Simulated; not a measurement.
# LiAl6Cu: one candidate structure, part 2 of 3

Where does LiAl6Cu go from the start given, ZrTiF6 type (Fm-3m, No. 225)?

DFT PBE, scalar-relativistic, plane waves, PAW. The steps go on from the part before.

**3. A loose first relaxation**

The input, input.yaml:

```yaml
crystal:
  lattice:
    - [0.0, 4.2642294516, 4.2642294516]
    - [4.2642294516, 0.0, 4.2642294516]
    - [4.2642294516, 4.2642294516, 0.0]
  atoms:
    - { symbol: Li, position: [0.0, 0.0, 0.0] }
    - { symbol: Al, position: [0.24318, 0.24318, 0.75682] }
    - { symbol: Al, position: [0.75682, 0.75682, 0.24318] }
    - { symbol: Al, position: [0.75682, 0.24318, 0.24318] }
    - { symbol: Al, position: [0.24318, 0.75682, 0.75682] }
    - { symbol: Al, position: [0.24318, 0.75682, 0.24318] }
    - { symbol: Al, position: [0.75682, 0.24318, 0.75682] }
    - { symbol: Cu, position: [0.5, 0.5, 0.5] }
basis:
  ecutwfc: 420
kpoints:
  mp_grid: { grid: [4, 4, 4] }
hamiltonian:
  xc: pbe
scf:
  occupations: { method: gaussian, width: 0.1 }
  lower_state_search: "off"
output:
  forces: true
  stress: true
  eigenvalues: true
relax:
  adjacent_minimum: "off"
  f_tol: 0.04
  max_steps: 70
  cell: { stress_tol: 0.4 }
```

On the command line:

```
$ dft run input.yaml --threads 1 --pin off --max-ram 2560MiB --backend cpu --events-out ev --progress --plain --runs-dir out
```

The log of the run:

```text
Warning: RAYON_NUM_THREADS=1 ignored (pool sized by the plan → 1); use --threads N
Engine: dft, aarch64-unknown-linux-gnu
Pseudopotentials: kind: paw
Pseudopotential: Li, paw, valence charge 3, recommended cutoff 420 eV (normal), Li.paw
Pseudopotential: Al, paw, valence charge 3, recommended cutoff 420 eV (normal), Al.paw
Pseudopotential: Cu, paw, valence charge 19, recommended cutoff 420 eV (normal), Cu.paw
Functional definition: PBE
  parameter kappa = 0.804
  parameter beta = 0.06672455060314922
  exchange = pbe_x(kappa = kappa, mu = beta*pi^2/3)
  correlation = pbe_c(beta = beta)
Crystal: 8 atoms, lattice volume = 155.079 Å³
Basis set: ecut = 420 eV, 3071 PW (Γ), exchange–correlation on 90×90×90 points (8 copies of the dense FFT grid, shifted against one another)
Bands: 28, of which v1, the nominal top of the filled ones, is band 20 counted from 1 (19 counted from 0)
Symmetry: 48 space group operations
Space group: Fm-3m (ITA 225), of the structure as read, at distance tolerance 5.4e-5 Å
k-points: 8 of 64
Non-local potential: Li, projectors of the file, l = 0: 3, l = 1: 2, l = 2: 1
Non-local potential: Al, projectors of the file, l = 0: 2, l = 1: 2, l = 2: 1
Non-local potential: Cu, projectors of the file, l = 0: 3, l = 1: 2, l = 2: 3, l = 3: 1
PAW form: soft (Blöchl's): semilocal exchange-correlation on the pseudo side does not see the compensation charge
PAW one-centre angular grid: Li, 110 points (default); XC on 64 Gauss nodes
PAW one-centre angular grid: Al, 110 points (default); XC on 64 Gauss nodes
PAW one-centre angular grid: Cu, 590 points (default); XC on 64 Gauss nodes
Initial density: superposition of atomic densities (neutral atoms: chi_scale 0, normalization atom), corrected by the library's trained network
Initial wavefunctions: pseudopotential atomic-orbital guess
Functional: x = pbe(κ = 0.804, μ = 0.2195149727645171), c = pbe(β = 0.06672455060314922)
SCF iter   1: F=—  HF=-10049.564904 eV  |F-HF|=—  |Δ(HF+E_count)|=         —  Δρ=3.55e-3  dr2=6.27e-2  ethr=1.77e-3  ⟨swp⟩=6.4  Hψ=1070  notcnv=0  defer=1
preconditioner: auto → Kerker (q_TF=auto, 2.177 Å⁻¹)  [metal: Δε(μ)=0.064 eV  Ē_g=6.991 eV  σ=0.100 eV  W_gap=0.33  n_scr=26 (ndim 8)  ℏωp=16.3 eV  f_vac=0.002  D(μ)=3.29/eV (n_scr^D=14)]
SCF iter   2: F=—  HF=-10049.557054 eV  |F-HF|=—  |Δ(HF+E_count)|=   7.85e-3  Δρ=2.22e-3  dr2=2.60e-2  ethr=1.57e-4  ⟨swp⟩=1.0  Hψ=288  notcnv=0  defer=1
SCF iter   3: F=—  HF=-10049.551297 eV  |F-HF|=—  |Δ(HF+E_count)|=   5.76e-3  Δρ=1.66e-3  dr2=3.63e-3  ethr=6.49e-5  ⟨swp⟩=2.0  Hψ=273  notcnv=0  defer=1
SCF iter   4: F=—  HF=-10049.550712 eV  |F-HF|=—  |Δ(HF+E_count)|=   5.85e-4  Δρ=7.92e-4  dr2=6.98e-4  ethr=9.08e-6  ⟨swp⟩=2.4  Hψ=350  notcnv=0  defer=1
SCF iter   5: F=—  HF=-10049.550608 eV  |F-HF|=—  |Δ(HF+E_count)|=   1.04e-4  Δρ=1.95e-4  dr2=1.41e-4  ethr=1.75e-6  ⟨swp⟩=2.0  Hψ=256  notcnv=0  defer=1
SCF iter   6: F=—  HF=-10049.550626 eV  |F-HF|=—  |Δ(HF+E_count)|=   1.85e-5  Δρ=7.76e-5  dr2=2.04e-5  ethr=3.54e-7  ⟨swp⟩=2.4  Hψ=322  notcnv=0  defer=1
SCF iter   7: F=—  HF=-10049.550613 eV  |F-HF|=—  |Δ(HF+E_count)|=   1.31e-5  Δρ=2.58e-5  dr2=1.95e-6  ethr=5.11e-8  ⟨swp⟩=2.0  Hψ=320  notcnv=0  defer=1
SCF iter   8: F=—  HF=-10049.550615 eV  |F-HF|=—  |Δ(HF+E_count)|=   2.06e-6  Δρ=1.79e-5  dr2=3.70e-7  ethr=4.88e-9  ⟨swp⟩=2.0  Hψ=330  notcnv=0  defer=1
SCF iter   9: F=-10049.550615 eV  HF=-10049.550615 eV  |F-HF|=2.28e-9  |Δ(HF+E_count)|=   2.94e-8  Δρ=4.04e-6  dr2=1.79e-8  ethr=2.50e-10  ⟨swp⟩=10.2  Hψ=931  notcnv=0
SCF 1 converged in 9 iterations: F = -10049.550615 eV  dr2 = 1.79e-8
relax step   1: F+E_penalty+E_count = -10049.55061542 eV  Δ(F+E_penalty+E_count) = +0.000e0 eV  max|allowed force component| = 9.486e-3 eV/Å  Δτ_max = 0.0000 Å  P = +10.269 GPa  Ω = 155.079 Å³  (9 SCF iters, dr2 threshold 1.00e-7 eV, accepted)
Crystal: 8 atoms, lattice volume = 168.399 Å³
Basis set: ecut = 420 eV, 3287 PW (Γ), exchange–correlation on 90×90×90 points (8 copies of the dense FFT grid, shifted against one another)
Initial density: handed on by an earlier stage of this run
Initial wavefunctions: those handed on with the density
iter 1 solved again at ethr=1.08e-3 eV; its pass at ethr=3.10e-3 eV (dr2=4.31e-1 eV) is discarded
SCF iter   1: F=—  HF=-10050.221425 eV  |F-HF|=—  |Δ(HF+E_count)|=         —  Δρ=1.52e-2  dr2=4.38e-1  ethr=1.08e-3  ⟨swp⟩=1.1  Hψ=1227  notcnv=0
preconditioner: auto → Kerker (q_TF=auto, 2.147 Å⁻¹)  [metal: Δε(μ)=0.064 eV  Ē_g=6.749 eV  σ=0.100 eV  W_gap=0.33  n_scr=26 (ndim 8)  ℏωp=15.7 eV  f_vac=0.009  D(μ)=3.56/eV (n_scr^D=14)]
SCF iter   2: F=—  HF=-10050.202801 eV  |F-HF|=—  |Δ(HF+E_count)|=   1.86e-2  Δρ=1.65e-2  dr2=2.88e-1  ethr=1.08e-3  ⟨swp⟩=2.8  Hψ=423  notcnv=0
SCF iter   3: F=—  HF=-10050.144145 eV  |F-HF|=—  |Δ(HF+E_count)|=   5.87e-2  Δρ=3.29e-3  dr2=5.25e-2  ethr=7.20e-4  ⟨swp⟩=2.0  Hψ=410  notcnv=0  defer=12
SCF iter   4: F=—  HF=-10050.131597 eV  |F-HF|=—  |Δ(HF+E_count)|=   1.25e-2  Δρ=1.93e-3  dr2=7.69e-3  ethr=1.31e-4  ⟨swp⟩=2.0  Hψ=316  notcnv=0  defer=12
SCF iter   5: F=—  HF=-10050.130883 eV  |F-HF|=—  |Δ(HF+E_count)|=   7.13e-4  Δρ=6.66e-4  dr2=8.05e-4  ethr=1.92e-5  ⟨swp⟩=2.1  Hψ=310  notcnv=0  defer=12
SCF iter   6: F=—  HF=-10050.130961 eV  |F-HF|=—  |Δ(HF+E_count)|=   7.76e-5  Δρ=1.64e-4  dr2=1.42e-4  ethr=2.01e-6  ⟨swp⟩=2.2  Hψ=321  notcnv=0  defer=12
SCF iter   7: F=—  HF=-10050.131063 eV  |F-HF|=—  |Δ(HF+E_count)|=   1.02e-4  Δρ=6.86e-5  dr2=1.78e-5  ethr=3.55e-7  ⟨swp⟩=2.0  Hψ=345  notcnv=0  defer=15
SCF iter   8: F=—  HF=-10050.131078 eV  |F-HF|=—  |Δ(HF+E_count)|=   1.47e-5  Δρ=2.24e-5  dr2=9.88e-7  ethr=4.44e-8  ⟨swp⟩=2.0  Hψ=329  notcnv=0  defer=15
SCF iter   9: F=-10050.131079 eV  HF=-10050.131079 eV  |F-HF|=5.63e-8  |Δ(HF+E_count)|=   1.29e-6  Δρ=3.62e-6  dr2=3.16e-8  ethr=2.00e-9  ⟨swp⟩=9.5  Hψ=1098  notcnv=0
SCF 2 converged in 9 iterations: F = -10050.131079 eV  dr2 = 3.16e-8
relax step   2: F+E_penalty+E_count = -10050.13107897 eV  Δ(F+E_penalty+E_count) = -5.805e-1 eV  max|allowed force component| = 9.735e-2 eV/Å  Δτ_max = 0.0035 Å  P = +4.185 GPa  Ω = 168.399 Å³  energy of the carried Pulay correction = -3.363e-3 eV  (9 SCF iters, dr2 threshold 8.00e-7 eV, accepted)
Crystal: 8 atoms, lattice volume = 179.254 Å³
Basis set: ecut = 420 eV, 3479 PW (Γ), exchange–correlation on 90×90×90 points (8 copies of the dense FFT grid, shifted against one another)
iter 1 solved again at ethr=7.21e-4 eV; its pass at ethr=3.10e-3 eV (dr2=2.88e-1 eV) is discarded
SCF iter   1: F=—  HF=-10050.372832 eV  |F-HF|=—  |Δ(HF+E_count)|=         —  Δρ=1.20e-2  dr2=2.95e-1  ethr=7.21e-4  ⟨swp⟩=1.2  Hψ=1210  notcnv=0
preconditioner: auto → Kerker (q_TF=auto, 2.125 Å⁻¹)  [metal: Δε(μ)=0.050 eV  Ē_g=6.468 eV  σ=0.100 eV  W_gap=0.28  n_scr=26 (ndim 8)  ℏωp=15.2 eV  f_vac=0.009  D(μ)=3.34/eV (n_scr^D=14)]
SCF iter   2: F=—  HF=-10050.364480 eV  |F-HF|=—  |Δ(HF+E_count)|=   8.35e-3  Δρ=1.35e-2  dr2=2.01e-1  ethr=7.21e-4  ⟨swp⟩=2.9  Hψ=419  notcnv=0
SCF iter   3: F=—  HF=-10050.323098 eV  |F-HF|=—  |Δ(HF+E_count)|=   4.14e-2  Δρ=2.40e-3  dr2=3.21e-2  ethr=5.02e-4  ⟨swp⟩=2.0  Hψ=407  notcnv=0  defer=12
SCF iter   4: F=—  HF=-10050.314875 eV  |F-HF|=—  |Δ(HF+E_count)|=   8.22e-3  Δρ=1.39e-3  dr2=3.98e-3  ethr=8.03e-5  ⟨swp⟩=2.1  Hψ=327  notcnv=0  defer=12
SCF iter   5: F=—  HF=-10050.314584 eV  |F-HF|=—  |Δ(HF+E_count)|=   2.92e-4  Δρ=6.85e-4  dr2=8.25e-4  ethr=9.94e-6  ⟨swp⟩=2.0  Hψ=313  notcnv=0  defer=12
SCF iter   6: F=—  HF=-10050.314565 eV  |F-HF|=—  |Δ(HF+E_count)|=   1.85e-5  Δρ=2.05e-4  dr2=1.11e-4  ethr=2.06e-6  ⟨swp⟩=1.2  Hψ=236  notcnv=0  defer=12
SCF iter   7: F=—  HF=-10050.314663 eV  |F-HF|=—  |Δ(HF+E_count)|=   9.81e-5  Δρ=4.09e-5  dr2=8.11e-6  ethr=2.78e-7  ⟨swp⟩=2.1  Hψ=311  notcnv=0  defer=12
SCF iter   8: F=-10050.314673 eV  HF=-10050.314673 eV  |F-HF|=7.48e-7  |Δ(HF+E_count)|=   9.28e-6  Δρ=1.39e-5  dr2=5.68e-7  ethr=2.00e-9  ⟨swp⟩=8.1  Hψ=1311  notcnv=0
SCF 3 converged in 8 iterations: F = -10050.314673 eV  dr2 = 5.68e-7
relax step   3: F+E_penalty+E_count = -10050.31467349 eV  Δ(F+E_penalty+E_count) = -1.836e-1 eV  max|allowed force component| = 3.865e-2 eV/Å  Δτ_max = 0.0117 Å  P = +1.209 GPa  Ω = 179.254 Å³  energy of the carried Pulay correction = -5.907e-3 eV  (8 SCF iters, dr2 threshold 8.00e-7 eV, accepted)
Crystal: 8 atoms, lattice volume = 184.117 Å³
Basis set: ecut = 420 eV, 3647 PW (Γ), exchange–correlation on 90×90×90 points (8 copies of the dense FFT grid, shifted against one another)
iter 1 solved again at ethr=1.24e-4 eV; its pass at ethr=3.10e-3 eV (dr2=4.98e-2 eV) is discarded
SCF iter   1: F=—  HF=-10050.342824 eV  |F-HF|=—  |Δ(HF+E_count)|=         —  Δρ=4.94e-3  dr2=5.12e-2  ethr=1.24e-4  ⟨swp⟩=1.4  Hψ=1182  notcnv=0
preconditioner: auto → Kerker (q_TF=auto, 2.115 Å⁻¹)  [metal: Δε(μ)=0.037 eV  Ē_g=6.294 eV  σ=0.100 eV  W_gap=0.20  n_scr=26 (ndim 8)  ℏωp=15.0 eV  f_vac=0.008  D(μ)=3.59/eV (n_scr^D=14)]
SCF iter   2: F=—  HF=-10050.341829 eV  |F-HF|=—  |Δ(HF+E_count)|=   9.95e-4  Δρ=5.63e-3  dr2=3.62e-2  ethr=1.24e-4  ⟨swp⟩=2.0  Hψ=384  notcnv=0
SCF iter   3: F=—  HF=-10050.334411 eV  |F-HF|=—  |Δ(HF+E_count)|=   7.42e-3  Δρ=9.66e-4  dr2=5.55e-3  ethr=9.04e-5  ⟨swp⟩=2.0  Hψ=357  notcnv=0  defer=4
SCF iter   4: F=—  HF=-10050.332912 eV  |F-HF|=—  |Δ(HF+E_count)|=   1.50e-3  Δρ=4.98e-4  dr2=6.22e-4  ethr=1.39e-5  ⟨swp⟩=2.0  Hψ=316  notcnv=0  defer=4
SCF iter   5: F=—  HF=-10050.332945 eV  |F-HF|=—  |Δ(HF+E_count)|=   3.34e-5  Δρ=1.27e-4  dr2=4.15e-5  ethr=1.55e-6  ⟨swp⟩=2.2  Hψ=326  notcnv=0  defer=4
SCF iter   6: F=—  HF=-10050.332961 eV  |F-HF|=—  |Δ(HF+E_count)|=   1.55e-5  Δρ=5.22e-5  dr2=1.49e-5  ethr=1.04e-7  ⟨swp⟩=2.4  Hψ=332  notcnv=0  defer=4
SCF iter   7: F=—  HF=-10050.332973 eV  |F-HF|=—  |Δ(HF+E_count)|=   1.27e-5  Δρ=1.67e-5  dr2=1.19e-6  ethr=3.72e-8  ⟨swp⟩=2.0  Hψ=328  notcnv=0  defer=4
SCF iter   8: F=-10050.332975 eV  HF=-10050.332975 eV  |F-HF|=1.17e-7  |Δ(HF+E_count)|=   1.58e-6  Δρ=5.02e-6  dr2=7.25e-8  ethr=2.00e-9  ⟨swp⟩=9.1  Hψ=1190  notcnv=0
SCF 4 converged in 8 iterations: F = -10050.332975 eV  dr2 = 7.25e-8
relax step   4: F+E_penalty+E_count = -10050.33297512 eV  Δ(F+E_penalty+E_count) = -1.830e-2 eV  max|allowed force component| = 1.077e-3 eV/Å  Δτ_max = 0.0059 Å  P = +0.065 GPa  Ω = 184.117 Å³  energy of the carried Pulay correction = -6.994e-3 eV  (8 SCF iters, dr2 threshold 8.00e-7 eV, accepted)
Initial wavefunctions: pseudopotential atomic-orbital guess (no wavefunctions were taken with the density)
iter 1 solved again at ethr=4.07e-7 eV; its pass at ethr=3.10e-3 eV (dr2=1.63e-4 eV) is discarded
SCF iter   1: F=—  HF=-10050.331619 eV  |F-HF|=—  |Δ(HF+E_count)|=         —  Δρ=8.85e-4  dr2=5.83e-5  ethr=4.07e-7  ⟨swp⟩=3.0  Hψ=1651  notcnv=0
preconditioner: auto → Kerker (q_TF=auto, 2.115 Å⁻¹)  [metal: Δε(μ)=0.043 eV  Ē_g=6.247 eV  σ=0.100 eV  W_gap=0.24  n_scr=26 (ndim 8)  ℏωp=15.0 eV  f_vac=0.006  D(μ)=3.52/eV (n_scr^D=14)]
SCF iter   2: F=—  HF=-10050.344982 eV  |F-HF|=—  |Δ(HF+E_count)|=   1.34e-2  Δρ=6.44e-4  dr2=2.47e-4  ethr=1.46e-7  ⟨swp⟩=2.6  Hψ=398  notcnv=0
SCF iter   3: F=—  HF=-10050.348546 eV  |F-HF|=—  |Δ(HF+E_count)|=   3.56e-3  Δρ=4.22e-4  dr2=1.63e-4  ethr=1.46e-7  ⟨swp⟩=2.0  Hψ=388  notcnv=0
SCF iter   4: F=—  HF=-10050.349464 eV  |F-HF|=—  |Δ(HF+E_count)|=   9.18e-4  Δρ=2.01e-5  dr2=8.66e-7  ethr=1.46e-7  ⟨swp⟩=2.0  Hψ=387  notcnv=0
SCF iter   5: F=—  HF=-10050.349554 eV  |F-HF|=—  |Δ(HF+E_count)|=   8.97e-5  Δρ=1.92e-5  dr2=5.01e-7  ethr=2.17e-9  ⟨swp⟩=2.1  Hψ=331  notcnv=0
SCF iter   6: F=—  HF=-10050.349559 eV  |F-HF|=—  |Δ(HF+E_count)|=   4.81e-6  Δρ=8.41e-6  dr2=1.81e-7  ethr=1.25e-9  ⟨swp⟩=2.0  Hψ=307  notcnv=0
SCF iter   7: F=—  HF=-10050.349560 eV  |F-HF|=—  |Δ(HF+E_count)|=   1.05e-6  Δρ=4.01e-6  dr2=9.97e-8  ethr=4.53e-10  ⟨swp⟩=1.8  Hψ=231  notcnv=0
SCF iter   8: F=—  HF=-10050.349560 eV  |F-HF|=—  |Δ(HF+E_count)|=   6.16e-8  Δρ=1.60e-6  dr2=1.66e-8  ethr=2.49e-10  ⟨swp⟩=2.0  Hψ=315  notcnv=0
SCF iter   9: F=-10050.349560 eV  HF=-10050.349560 eV  |F-HF|=1.09e-10  |Δ(HF+E_count)|=   7.59e-9  Δρ=3.54e-7  dr2=5.57e-10  ethr=1.28e-11  ⟨swp⟩=2.8  Hψ=798  notcnv=0
SCF 5 converged in 9 iterations: F = -10050.349560 eV  dr2 = 5.57e-10
relax step   5: F+E_penalty+E_count = -10050.34956008 eV  Δ(F+E_penalty+E_count) = -1.658e-2 eV  max|allowed force component| = 2.831e-4 eV/Å  Δτ_max = 0.0000 Å  P = +0.195 GPa  Ω = 184.117 Å³  stress off target by 1.95e-1 GPa  SCF on the basis re-selected at this cell (its energy is not comparable with the rows above)  (9 SCF iters)
basis re-selected at this cell: Δ(F+E_penalty+E_count) = -1.658e-2 eV, ΔP = +0.130 GPa vs the last step (what re-selecting the basis moved, of the pressure what is left beyond the Pulay correction that the steps carried, after the strain that the cell walked since its last selection, with what the two solves' SCF thresholds leave and, on support functions, any second-order correction that the steps lacked; it is no measure of the basis error at this ecutwfc). This SCF's stress stands 1.95e-1 GPa from its target on what of the cell is left free (relax.cell.stress_tol is 4.00e-1 GPa) and its largest allowed force component is 2.83e-4 eV/Å (relax.f_tol is 4.00e-2 eV/Å): within both
SCF converged after 9 iterations
Free energy (F): -10050.349560 eV
Harris-Foulkes:  -10050.349560 eV  (|F-HF|=1.09e-10)
Internal energy: -10050.331954 eV  (E = F + TS)
E sigma→0 (E₀):  -10050.340757 eV
Entropy (-TS):   -0.017606 eV (-2.201 meV/atom)
Fermi energy:    4.691211 eV
--- Per-component energies (eV) ---
  E_band       = -700.314823
  E_kinetic    = 446.073665
  E_local      = -7640.366022  (includes V_loc(G=0)·N_el)
  E_nonlocal   = 411.650507
  E_hartree    = 3423.938964
  E_xc         = -331.860239
  E_vxc        = -294.044638  (∫ρ·V_xc dr)
  E_paw        = -4479.431989  (= ΣΔE_a)
  E_vpaw       = -471.508216  (= ΣTr[D̂ρ^β])
  E_aug_tail   = 0.000280  (compensation charges beyond the density's cutoff)
  E_ewald      = -1880.337120
  E_smearing   = -0.017606  (= −TS)
  E_closure    = 0.000000  (closes the sum)
  Σ components = -10050.349560   (vs F -10050.349560, Δ=0.00e0)
--- Forces (eV/Å), atoms counted from 1 ---
  atom   1  Li    -0.00000000     0.00000000    -0.00000000
  atom   2  Al     0.00000000    -0.00000000     0.00028314
  atom   3  Al    -0.00000000    -0.00000000    -0.00028314
  atom   4  Al     0.00028314    -0.00000000    -0.00000000
  atom   5  Al    -0.00028314    -0.00000000     0.00000000
  atom   6  Al    -0.00000000     0.00028314    -0.00000000
  atom   7  Al     0.00000000    -0.00028314     0.00000000
  atom   8  Cu     0.00000000    -0.00000000    -0.00000000
  max |Σ_I F_I| component: 4.28e-18 eV/Å
--- Stress (GPa, compression-positive) ---
        0.194843      -0.000000      -0.000000
       -0.000000       0.194843      -0.000000
       -0.000000      -0.000000       0.194843
  P = ⅓ Tr σ = 0.1948 GPa (1.948 kbar)
--- Band table (eV; the first three rows and the last of 8) ---
  k-point 0: bands = ["-110.1736", "-67.5197", "-67.5197", "-67.5197", "-41.3991", "-4.2587", "-0.9311", "-0.9311", "-0.4763", "-0.4763", "-0.4763", "-0.1589", "-0.1589", "-0.1589", "-0.1277", "2.2458", "2.2458", "2.2458", "3.0042", "3.0042", "3.0042", "3.4962", "3.4962", "6.3786", "6.5764", "8.9925", "8.9925", "8.9925"]
  k-point 1: bands = ["-110.1736", "-67.5197", "-67.5197", "-67.5197", "-41.3991", "-3.9956", "-1.6094", "-1.0025", "-1.0025", "-0.4713", "-0.4713", "-0.4692", "0.0132", "0.0132", "0.8154", "1.3430", "1.3430", "2.0224", "3.5103", "3.5103", "3.6842", "4.9359", "4.9359", "6.9890", "7.1530", "7.1530", "7.5233", "8.0116"]
  k-point 2: bands = ["-110.1736", "-67.5197", "-67.5197", "-67.5197", "-41.3991", "-3.5094", "-2.5594", "-1.0653", "-1.0653", "-0.4735", "-0.4413", "-0.4413", "0.3315", "0.3315", "0.6366", "0.6366", "1.0417", "1.8146", "4.6768", "4.6768", "5.2095", "5.2687", "5.2687", "5.6276", "7.1333", "7.1333", "7.5505", "7.5505"]
  k-point 7: bands = ["-110.1736", "-67.5197", "-67.5197", "-67.5197", "-41.3991", "-3.2516", "-2.2098", "-1.3327", "-1.3327", "-0.9825", "-0.7325", "-0.4182", "-0.4182", "-0.4073", "0.8250", "1.0404", "3.2742", "3.2742", "3.6224", "3.6224", "5.0887", "5.7901", "5.8137", "6.7047", "6.9260", "6.9260", "7.7972", "7.7972"]
--- Relaxed structure (4 steps of the walk, 4 accepted, 1 SCFs on fresh bases) ---
  F+E_penalty+E_count = -10050.34956008 eV   max|allowed force component| = 2.831e-4 eV/Å   (the final SCF, on the basis selected at the relaxed cell)
  cell:  # Å, volume = 184.1173 Å³
    - [-3.1049923325457505e-34, 4.515316561530274, 4.515316561530274]
    - [4.515316561530274, -1.887875145781822e-34, 4.515316561530274]
    - [4.515316561530274, 4.515316561530274, -5.344169495439313e-35]
  atoms:
    - { symbol: Li, position: [3.1781890045770914e-20, 1.9069134027462154e-20, -4.449464606407912e-20] }
    - { symbol: Al, position: [0.2456531612564216, 0.2456531612564216, 0.7543468387435784] }
    - { symbol: Al, position: [0.7543468387435784, 0.7543468387435784, 0.24565316125642156] }
    - { symbol: Al, position: [0.7543468387435784, 0.24565316125642156, 0.24565316125642156] }
    - { symbol: Al, position: [0.24565316125642156, 0.7543468387435784, 0.7543468387435786] }
    - { symbol: Al, position: [0.24565316125642156, 0.7543468387435784, 0.24565316125642156] }
    - { symbol: Al, position: [0.7543468387435784, 0.24565316125642156, 0.7543468387435786] }
    - { symbol: Cu, position: [0.5, 0.5, 0.5] }
```

Wall time 18 s (1 thread of Arm Neoverse V1, shared host); peak memory 0.42 GiB.

Relaxation path:

| step | energy from step 1 (eV/cell) | largest force component (eV/Å) | pressure (GPa) | volume (Å³) |
| --- | --- | --- | --- | --- |
| 1 | 0.0000 | 0.0095 | 10.27 | 155.08 |
| 2 | -0.5805 | 0.0973 | 4.18 | 168.40 |
| 3 | -0.7641 | 0.0387 | 1.21 | 179.25 |
| 4 | -0.7824 | 0.0011 | 0.07 | 184.12 |
| 5 | -0.7989 | 0.0003 | 0.19 | 184.12 |

Step 1 is the start. Step 5 repeats the geometry before it on a plane-wave basis chosen anew for that cell, so its energy need not be comparable with the rows above.

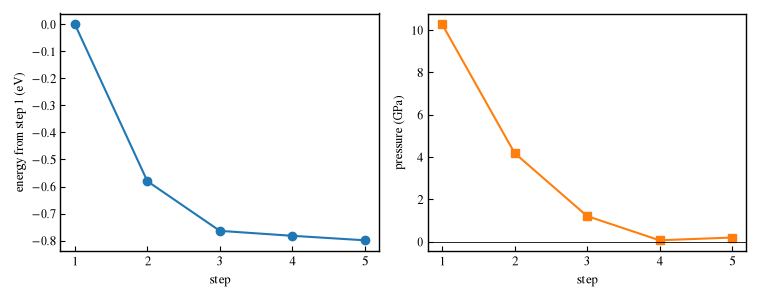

Energy and pressure along the relaxation.

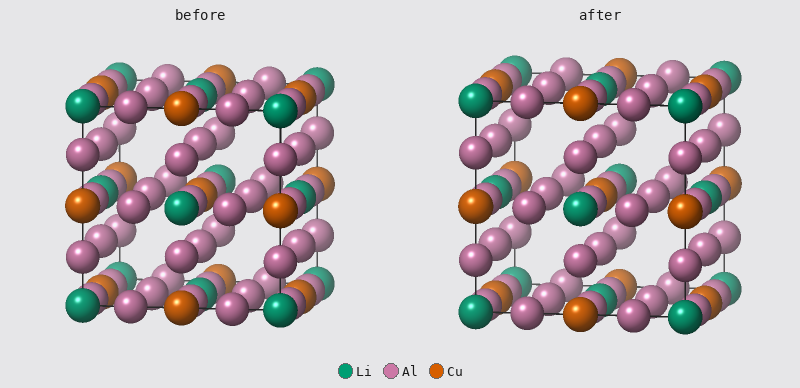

The structure before (left) and after (right) the relaxation, drawn at the same scale.

Lengths and angles in the start's conventional setting:

|  | before | after | change |
| --- | --- | --- | --- |
| a (Å) | 8.528 | 9.031 | +5.9 % |
| b (Å) | 8.528 | 9.031 | +5.9 % |
| c (Å) | 8.528 | 9.031 | +5.9 % |
| volume (Å³/atom) | 19.38 | 23.01 | +18.7 % |
| shortest distance (Å) | 2.074 | 2.218 | +7.0 % |
| space group (0.01 Å) | Fm-3m | Fm-3m | same |

The run keeps the 48 symmetry operations of the start, so it could not have lowered the symmetry.

(Part 2 of 3 ends here.)
